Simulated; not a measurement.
Molecular dynamics of GeHF3 (part 1 of 3)

- system: GeHF3
- method: RKS B3LYP-D4/def2-SVP

It belongs to a series of runs on one base structure; here: dynamics from the highest image of the converged band.

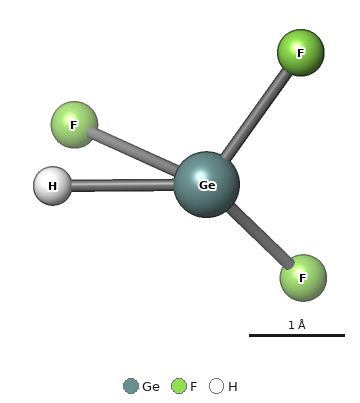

Figure 1. The input geometry (ball-and-stick view, seen at a tilt). Sticks mark near contacts.

Input file:
```yaml
crystal:
  periodic: [false, false, false]
  atoms:
    - { symbol: Ge, position_ang: [0.257149, 0.013057, -0.309796] }
    - { symbol: F, position_ang: [0.884157, -0.030219, 1.530177] }
    - { symbol: H, position_ang: [1.699091, 0.006573, 0.427894] }
    - { symbol: F, position_ang: [-0.835799, 1.35442, -0.371905] }
    - { symbol: F, position_ang: [-0.811199, -1.343832, -0.431669] }
basis:
  gaussian: { orbitals: def2-SVP }
hamiltonian:
  xc: b3lyp
  dispersion: d4
md:
  timestep: 0.5
  n_steps: 200
  ensemble: nve
  temperature: 300.0
  initial_velocities: maxwell_boltzmann
  seed: 11445
```

Hardware: 1 thread of Arm Neoverse V2, 24 GiB of memory available, shared host.

Launch command:
```bash
dft run input.yaml --threads 1 --pin off --max-ram 2048MiB --backend cpu --events-out ev --progress --plain --runs-dir out
```

Output:
```
Engine: dft, aarch64-unknown-linux-gnu
Functional definition: B3LYP
  parameter a0 = 0.2
  parameter ax = 0.72
  parameter ac = 0.81
  exchange = (1 - a0 - ax)*slater_x + ax*b88_x + a0*exact_x
  correlation = (1 - ac)*vwn_rpa_c + ac*lyp_c
809 factors; integrals over basis functions are off by at most 3.6e-4 eV
mean field evaluation 1: about -64667.9238 eV, gradient 5.7e1 eV
mean field evaluation 2: about -64649.2207 eV, gradient 1.2e2 eV
mean field evaluation 4: about -64673.0093 eV, gradient 6.0e0 eV
mean field evaluation 8: about -64673.0792 eV, gradient 3.5e-2 eV
mean field -64673.07918028 eV, -2376.6918228876 hartree, gradient 2.7e-5 eV, S^2 0.000000; 0 other end points of the search recorded, 0 dependent functions left out
the calculation of the forces begins
reference -64673.07936034 eV, -2376.6918295049 hartree; 30, 30 occupied and 49, 49 virtual orbitals, 809 factors
md step     0: t =     0.00 fs  T =   300.0 K  F+E_penalty+E_count = -64673.19325612 eV  E_kin = 0.116334 eV  conserved = -64673.07692212 eV  (26 SCF iters)
these checks for a lower state are left out or cut short: starts, cluster_reference, orbital_swaps, neighbouring_geometries, increment
809 factors; integrals over basis functions are off by at most 3.6e-4 eV
mean field evaluation 16: about -64673.0695 eV, gradient 3.8e-1 eV
mean field -64673.07896940 eV, -2376.6918151380 hartree, gradient 9.0e-6 eV, S^2 0.000000; 0 other end points of the search recorded, 0 dependent functions left out
the calculation of the forces begins
reference -64673.07914943 eV, -2376.6918217539 hartree; 30, 30 occupied and 49, 49 virtual orbitals, 809 factors
md step     1: t =     0.50 fs  T =   299.2 K  F+E_penalty+E_count = -64673.19295639 eV  E_kin = 0.116036 eV  conserved = -64673.07692051 eV  (26 SCF iters)
[... from here on the SCF iterations and repeated set-up lines of each step are left out, up to the last step ...]
md step     2: t =     1.00 fs  T =   297.2 K  F+E_penalty+E_count = -64673.19216368 eV  E_kin = 0.115246 eV  conserved = -64673.07691743 eV  (26 SCF iters)
md step     3: t =     1.50 fs  T =   294.0 K  F+E_penalty+E_count = -64673.19092408 eV  E_kin = 0.114011 eV  conserved = -64673.07691285 eV  (27 SCF iters)
md step     4: t =     2.00 fs  T =   289.9 K  F+E_penalty+E_count = -64673.18930800 eV  E_kin = 0.112401 eV  conserved = -64673.07690670 eV  (26 SCF iters)
md step     5: t =     2.50 fs  T =   285.0 K  F+E_penalty+E_count = -64673.18741113 eV  E_kin = 0.110512 eV  conserved = -64673.07689889 eV  (26 SCF iters)
md step     6: t =     3.00 fs  T =   279.7 K  F+E_penalty+E_count = -64673.18535592 eV  E_kin = 0.108467 eV  conserved = -64673.07688877 eV  (26 SCF iters)
md step     7: t =     3.50 fs  T =   274.4 K  F+E_penalty+E_count = -64673.18329654 eV  E_kin = 0.106420 eV  conserved = -64673.07687688 eV  (26 SCF iters)
md step     8: t =     4.00 fs  T =   269.6 K  F+E_penalty+E_count = -64673.18142131 eV  E_kin = 0.104559 eV  conserved = -64673.07686233 eV  (26 SCF iters)
md step     9: t =     4.50 fs  T =   265.9 K  F+E_penalty+E_count = -64673.17996145 eV  E_kin = 0.103117 eV  conserved = -64673.07684453 eV  (26 SCF iters)
md step    10: t =     5.00 fs  T =   264.0 K  F+E_penalty+E_count = -64673.17920052 eV  E_kin = 0.102378 eV  conserved = -64673.07682263 eV  (32 SCF iters)
md step    11: t =     5.50 fs  T =   264.8 K  F+E_penalty+E_count = -64673.17948815 eV  E_kin = 0.102692 eV  conserved = -64673.07679586 eV  (32 SCF iters)
md step    12: t =     6.00 fs  T =   269.5 K  F+E_penalty+E_count = -64673.18125672 eV  E_kin = 0.104495 eV  conserved = -64673.07676210 eV  (32 SCF iters)
md step    13: t =     6.50 fs  T =   279.4 K  F+E_penalty+E_count = -64673.18504689 eV  E_kin = 0.108327 eV  conserved = -64673.07671968 eV  (32 SCF iters)
md step    14: t =     7.00 fs  T =   296.2 K  F+E_penalty+E_count = -64673.19153706 eV  E_kin = 0.114871 eV  conserved = -64673.07666632 eV  (31 SCF iters)
md step    15: t =     7.50 fs  T =   322.3 K  F+E_penalty+E_count = -64673.20158121 eV  E_kin = 0.124982 eV  conserved = -64673.07659884 eV  (31 SCF iters)
md step    16: t =     8.00 fs  T =   360.4 K  F+E_penalty+E_count = -64673.21625582 eV  E_kin = 0.139741 eV  conserved = -64673.07651521 eV  (30 SCF iters)
md step    17: t =     8.50 fs  T =   413.9 K  F+E_penalty+E_count = -64673.23690568 eV  E_kin = 0.160493 eV  conserved = -64673.07641305 eV  (30 SCF iters)
md step    18: t =     9.00 fs  T =   487.1 K  F+E_penalty+E_count = -64673.26518373 eV  E_kin = 0.188891 eV  conserved = -64673.07629297 eV  (27 SCF iters, 3 dispersion substeps)
md step    19: t =     9.50 fs  T =   585.1 K  F+E_penalty+E_count = -64673.30304992 eV  E_kin = 0.226886 eV  conserved = -64673.07616359 eV  (30 SCF iters, 3 dispersion substeps)
md step    20: t =    10.00 fs  T =   713.3 K  F+E_penalty+E_count = -64673.35266210 eV  E_kin = 0.276611 eV  conserved = -64673.07605061 eV  (28 SCF iters, 3 dispersion substeps)
md step    21: t =    10.50 fs  T =   876.8 K  F+E_penalty+E_count = -64673.41602233 eV  E_kin = 0.340007 eV  conserved = -64673.07601489 eV  (31 SCF iters, 3 dispersion substeps)
md step    22: t =    11.00 fs  T =  1077.8 K  F+E_penalty+E_count = -64673.49412515 eV  E_kin = 0.417942 eV  conserved = -64673.07618343 eV  (26 SCF iters, 3 dispersion substeps)
md step    23: t =    11.50 fs  T =  1311.1 K  F+E_penalty+E_count = -64673.58521355 eV  E_kin = 0.508437 eV  conserved = -64673.07677614 eV  (26 SCF iters, 3 dispersion substeps)
md step    24: t =    12.00 fs  T =  1556.9 K  F+E_penalty+E_count = -64673.68182157 eV  E_kin = 0.603737 eV  conserved = -64673.07808443 eV  (26 SCF iters, 3 dispersion substeps)
md step    25: t =    12.50 fs  T =  1771.5 K  F+E_penalty+E_count = -64673.76719235 eV  E_kin = 0.686960 eV  conserved = -64673.08023192 eV  (29 SCF iters, 3 dispersion substeps)
md step    26: t =    13.00 fs  T =  1888.8 K  F+E_penalty+E_count = -64673.81492205 eV  E_kin = 0.732425 eV  conserved = -64673.08249663 eV  (27 SCF iters, 3 dispersion substeps)
md step    27: t =    13.50 fs  T =  1853.6 K  F+E_penalty+E_count = -64673.80135029 eV  E_kin = 0.718788 eV  conserved = -64673.08256227 eV  (29 SCF iters, 3 dispersion substeps)
md step    28: t =    14.00 fs  T =  1702.7 K  F+E_penalty+E_count = -64673.73831026 eV  E_kin = 0.660265 eV  conserved = -64673.07804484 eV  (30 SCF iters, 3 dispersion substeps)
md step    29: t =    14.50 fs  T =  1618.4 K  F+E_penalty+E_count = -64673.69952926 eV  E_kin = 0.627572 eV  conserved = -64673.07195766 eV  (29 SCF iters, 3 dispersion substeps)
md step    30: t =    15.00 fs  T =  1801.6 K  F+E_penalty+E_count = -64673.77099759 eV  E_kin = 0.698609 eV  conserved = -64673.07238872 eV  (29 SCF iters, 3 dispersion substeps)
md step    31: t =    15.50 fs  T =  2230.4 K  F+E_penalty+E_count = -64673.94445287 eV  E_kin = 0.864890 eV  conserved = -64673.07956305 eV  (26 SCF iters, 3 dispersion substeps)
md step    32: t =    16.00 fs  T =  2661.2 K  F+E_penalty+E_count = -64674.11710820 eV  E_kin = 1.031943 eV  conserved = -64673.08516501 eV  (26 SCF iters, 3 dispersion substeps)
md step    33: t =    16.50 fs  T =  2880.2 K  F+E_penalty+E_count = -64674.20240061 eV  E_kin = 1.116871 eV  conserved = -64673.08552930 eV  (26 SCF iters, 3 dispersion substeps)
md step    34: t =    17.00 fs  T =  2846.3 K  F+E_penalty+E_count = -64674.18664811 eV  E_kin = 1.103747 eV  conserved = -64673.08290120 eV  (26 SCF iters, 3 dispersion substeps)
md step    35: t =    17.50 fs  T =  2639.8 K  F+E_penalty+E_count = -64674.10355868 eV  E_kin = 1.023661 eV  conserved = -64673.07989754 eV  (26 SCF iters, 3 dispersion substeps)
md step    36: t =    18.00 fs  T =  2369.7 K  F+E_penalty+E_count = -64673.99653991 eV  E_kin = 0.918939 eV  conserved = -64673.07760112 eV  (26 SCF iters, 3 dispersion substeps)
md step    37: t =    18.50 fs  T =  2126.2 K  F+E_penalty+E_count = -64673.90062897 eV  E_kin = 0.824506 eV  conserved = -64673.07612267 eV  (29 SCF iters, 3 dispersion substeps)
md step    38: t =    19.00 fs  T =  1970.0 K  F+E_penalty+E_count = -64673.83920524 eV  E_kin = 0.763927 eV  conserved = -64673.07527783 eV  (26 SCF iters, 3 dispersion substeps)
md step    39: t =    19.50 fs  T =  1936.8 K  F+E_penalty+E_count = -64673.82595180 eV  E_kin = 0.751051 eV  conserved = -64673.07490090 eV  (30 SCF iters, 3 dispersion substeps)
md step    40: t =    20.00 fs  T =  2042.6 K  F+E_penalty+E_count = -64673.86703425 eV  E_kin = 0.792082 eV  conserved = -64673.07495177 eV  (29 SCF iters, 3 dispersion substeps)
md step    41: t =    20.50 fs  T =  2284.9 K  F+E_penalty+E_count = -64673.96159295 eV  E_kin = 0.886041 eV  conserved = -64673.07555164 eV  (30 SCF iters, 3 dispersion substeps)
md step    42: t =    21.00 fs  T =  2637.9 K  F+E_penalty+E_count = -64674.09992569 eV  E_kin = 1.022943 eV  conserved = -64673.07698258 eV  (26 SCF iters, 3 dispersion substeps)
md step    43: t =    21.50 fs  T =  3042.7 K  F+E_penalty+E_count = -64674.25951151 eV  E_kin = 1.179913 eV  conserved = -64673.07959870 eV  (26 SCF iters, 3 dispersion substeps)
md step    44: t =    22.00 fs  T =  3396.9 K  F+E_penalty+E_count = -64674.40067836 eV  E_kin = 1.317250 eV  conserved = -64673.08342824 eV  (29 SCF iters, 3 dispersion substeps)
md step    45: t =    22.50 fs  T =  3562.7 K  F+E_penalty+E_count = -64674.46862148 eV  E_kin = 1.381530 eV  conserved = -64673.08709159 eV  (29 SCF iters, 3 dispersion substeps)
md step    46: t =    23.00 fs  T =  3432.3 K  F+E_penalty+E_count = -64674.41752451 eV  E_kin = 1.330962 eV  conserved = -64673.08656220 eV  (29 SCF iters, 3 dispersion substeps)
md step    47: t =    23.50 fs  T =  3070.6 K  F+E_penalty+E_count = -64674.26888006 eV  E_kin = 1.190714 eV  conserved = -64673.07816617 eV  (29 SCF iters, 3 dispersion substeps)
md step    48: t =    24.00 fs  T =  2790.9 K  F+E_penalty+E_count = -64674.15098426 eV  E_kin = 1.082267 eV  conserved = -64673.06871699 eV  (26 SCF iters, 3 dispersion substeps)
md step    49: t =    24.50 fs  T =  2895.3 K  F+E_penalty+E_count = -64674.19424702 eV  E_kin = 1.122746 eV  conserved = -64673.07150111 eV  (26 SCF iters, 3 dispersion substeps)
md step    50: t =    25.00 fs  T =  3297.6 K  F+E_penalty+E_count = -64674.36097361 eV  E_kin = 1.278756 eV  conserved = -64673.08221740 eV  (26 SCF iters, 3 dispersion substeps)
md step    51: t =    25.50 fs  T =  3639.4 K  F+E_penalty+E_count = -64674.49880346 eV  E_kin = 1.411305 eV  conserved = -64673.08749818 eV  (30 SCF iters, 3 dispersion substeps)
md step    52: t =    26.00 fs  T =  3697.2 K  F+E_penalty+E_count = -64674.51942579 eV  E_kin = 1.433684 eV  conserved = -64673.08574146 eV  (30 SCF iters, 3 dispersion substeps)
md step    53: t =    26.50 fs  T =  3493.6 K  F+E_penalty+E_count = -64674.43642213 eV  E_kin = 1.354745 eV  conserved = -64673.08167669 eV  (28 SCF iters, 3 dispersion substeps)
md step    54: t =    27.00 fs  T =  3163.3 K  F+E_penalty+E_count = -64674.30491566 eV  E_kin = 1.226671 eV  conserved = -64673.07824504 eV  (29 SCF iters, 3 dispersion substeps)
md step    55: t =    27.50 fs  T =  2836.2 K  F+E_penalty+E_count = -64674.17590370 eV  E_kin = 1.099821 eV  conserved = -64673.07608297 eV  (26 SCF iters, 3 dispersion substeps)
md step    56: t =    28.00 fs  T =  2600.2 K  F+E_penalty+E_count = -64674.08323660 eV  E_kin = 1.008289 eV  conserved = -64673.07494723 eV  (29 SCF iters, 3 dispersion substeps)
md step    57: t =    28.50 fs  T =  2503.6 K  F+E_penalty+E_count = -64674.04535840 eV  E_kin = 0.970847 eV  conserved = -64673.07451166 eV  (27 SCF iters, 3 dispersion substeps)
md step    58: t =    29.00 fs  T =  2565.5 K  F+E_penalty+E_count = -64674.06948623 eV  E_kin = 0.994864 eV  conserved = -64673.07462173 eV  (30 SCF iters, 3 dispersion substeps)
md step    59: t =    29.50 fs  T =  2781.0 K  F+E_penalty+E_count = -64674.15375351 eV  E_kin = 1.078408 eV  conserved = -64673.07534514 eV  (30 SCF iters, 3 dispersion substeps)
md step    60: t =    30.00 fs  T =  3118.4 K  F+E_penalty+E_count = -64674.28623277 eV  E_kin = 1.209265 eV  conserved = -64673.07696739 eV  (29 SCF iters, 3 dispersion substeps)
md step    61: t =    30.50 fs  T =  3510.2 K  F+E_penalty+E_count = -64674.44104501 eV  E_kin = 1.361166 eV  conserved = -64673.07987884 eV  (29 SCF iters, 3 dispersion substeps)
md step    62: t =    31.00 fs  T =  3841.6 K  F+E_penalty+E_count = -64674.57379775 eV  E_kin = 1.489711 eV  conserved = -64673.08408701 eV  (29 SCF iters, 3 dispersion substeps)
md step    63: t =    31.50 fs  T =  3962.7 K  F+E_penalty+E_count = -64674.62455458 eV  E_kin = 1.536640 eV  conserved = -64673.08791505 eV  (29 SCF iters, 3 dispersion substeps)
md step    64: t =    32.00 fs  T =  3766.3 K  F+E_penalty+E_count = -64674.54716153 eV  E_kin = 1.460506 eV  conserved = -64673.08665543 eV  (30 SCF iters, 3 dispersion substeps)
md step    65: t =    32.50 fs  T =  3352.1 K  F+E_penalty+E_count = -64674.37664969 eV  E_kin = 1.299890 eV  conserved = -64673.07675968 eV  (30 SCF iters, 3 dispersion substeps)
md step    66: t =    33.00 fs  T =  3084.0 K  F+E_penalty+E_count = -64674.26343978 eV  E_kin = 1.195917 eV  conserved = -64673.06752321 eV  (29 SCF iters, 3 dispersion substeps)
md step    67: t =    33.50 fs  T =  3254.9 K  F+E_penalty+E_count = -64674.33487489 eV  E_kin = 1.262188 eV  conserved = -64673.07268669 eV  (29 SCF iters, 3 dispersion substeps)
md step    68: t =    34.00 fs  T =  3704.2 K  F+E_penalty+E_count = -64674.52063672 eV  E_kin = 1.436401 eV  conserved = -64673.08423613 eV  (29 SCF iters, 3 dispersion substeps)
md step    69: t =    34.50 fs  T =  4034.3 K  F+E_penalty+E_count = -64674.65285347 eV  E_kin = 1.564429 eV  conserved = -64673.08842459 eV  (30 SCF iters, 3 dispersion substeps)
md step    70: t =    35.00 fs  T =  4046.9 K  F+E_penalty+E_count = -64674.65493601 eV  E_kin = 1.569296 eV  conserved = -64673.08563983 eV  (29 SCF iters, 3 dispersion substeps)
md step    71: t =    35.50 fs  T =  3799.9 K  F+E_penalty+E_count = -64674.55471696 eV  E_kin = 1.473512 eV  conserved = -64673.08120519 eV  (29 SCF iters, 3 dispersion substeps)
md step    72: t =    36.00 fs  T =  3444.3 K  F+E_penalty+E_count = -64674.41338718 eV  E_kin = 1.335615 eV  conserved = -64673.07777243 eV  (29 SCF iters, 3 dispersion substeps)
md step    73: t =    36.50 fs  T =  3112.0 K  F+E_penalty+E_count = -64674.28248425 eV  E_kin = 1.206773 eV  conserved = -64673.07571100 eV  (29 SCF iters, 3 dispersion substeps)
md step    74: t =    37.00 fs  T =  2887.9 K  F+E_penalty+E_count = -64674.19455525 eV  E_kin = 1.119874 eV  conserved = -64673.07468083 eV  (30 SCF iters, 3 dispersion substeps)
md step    75: t =    37.50 fs  T =  2816.2 K  F+E_penalty+E_count = -64674.16643026 eV  E_kin = 1.092072 eV  conserved = -64673.07435871 eV  (30 SCF iters, 3 dispersion substeps)
md step    76: t =    38.00 fs  T =  2911.0 K  F+E_penalty+E_count = -64674.20345778 eV  E_kin = 1.128825 eV  conserved = -64673.07463309 eV  (26 SCF iters, 3 dispersion substeps)
md step    77: t =    38.50 fs  T =  3160.1 K  F+E_penalty+E_count = -64674.30104166 eV  E_kin = 1.225406 eV  conserved = -64673.07563540 eV  (29 SCF iters, 3 dispersion substeps)
md step    78: t =    39.00 fs  T =  3520.3 K  F+E_penalty+E_count = -64674.44280215 eV  E_kin = 1.365096 eV  conserved = -64673.07770655 eV  (30 SCF iters, 3 dispersion substeps)
md step    79: t =    39.50 fs  T =  3906.6 K  F+E_penalty+E_count = -64674.59608289 eV  E_kin = 1.514890 eV  conserved = -64673.08119321 eV  (29 SCF iters, 3 dispersion substeps)
md step    80: t =    40.00 fs  T =  4185.1 K  F+E_penalty+E_count = -64674.70860577 eV  E_kin = 1.622913 eV  conserved = -64673.08569324 eV  (30 SCF iters, 3 dispersion substeps)
md step    81: t =    40.50 fs  T =  4203.1 K  F+E_penalty+E_count = -64674.71832444 eV  E_kin = 1.629881 eV  conserved = -64673.08844361 eV  (29 SCF iters, 3 dispersion substeps)
md step    82: t =    41.00 fs  T =  3904.2 K  F+E_penalty+E_count = -64674.59796267 eV  E_kin = 1.513953 eV  conserved = -64673.08400982 eV  (29 SCF iters, 3 dispersion substeps)
md step    83: t =    41.50 fs  T =  3493.6 K  F+E_penalty+E_count = -64674.42705428 eV  E_kin = 1.354758 eV  conserved = -64673.07229618 eV  (29 SCF iters, 3 dispersion substeps)
md step    84: t =    42.00 fs  T =  3370.3 K  F+E_penalty+E_count = -64674.37449638 eV  E_kin = 1.306937 eV  conserved = -64673.06755911 eV  (30 SCF iters, 3 dispersion substeps)
md step    85: t =    42.50 fs  T =  3680.1 K  F+E_penalty+E_count = -64674.50436264 eV  E_kin = 1.427088 eV  conserved = -64673.07727493 eV  (29 SCF iters, 3 dispersion substeps)
md step    86: t =    43.00 fs  T =  4115.7 K  F+E_penalty+E_count = -64674.68305929 eV  E_kin = 1.595979 eV  conserved = -64673.08708003 eV  (29 SCF iters, 3 dispersion substeps)
md step    87: t =    43.50 fs  T =  4316.1 K  F+E_penalty+E_count = -64674.76173795 eV  E_kin = 1.673690 eV  conserved = -64673.08804762 eV  (29 SCF iters, 3 dispersion substeps)
md step    88: t =    44.00 fs  T =  4193.8 K  F+E_penalty+E_count = -64674.71031336 eV  E_kin = 1.626263 eV  conserved = -64673.08404988 eV  (29 SCF iters, 3 dispersion substeps)
md step    89: t =    44.50 fs  T =  3864.5 K  F+E_penalty+E_count = -64674.57835854 eV  E_kin = 1.498581 eV  conserved = -64673.07977743 eV  (30 SCF iters, 3 dispersion substeps)
```

Run time: the B3LYP-D4/def2-SVP dynamics run behind this (5 atoms in its input) took 7.2 min of wall time on one thread of Arm Neoverse V2. The machine was shared, and the program was a development build.
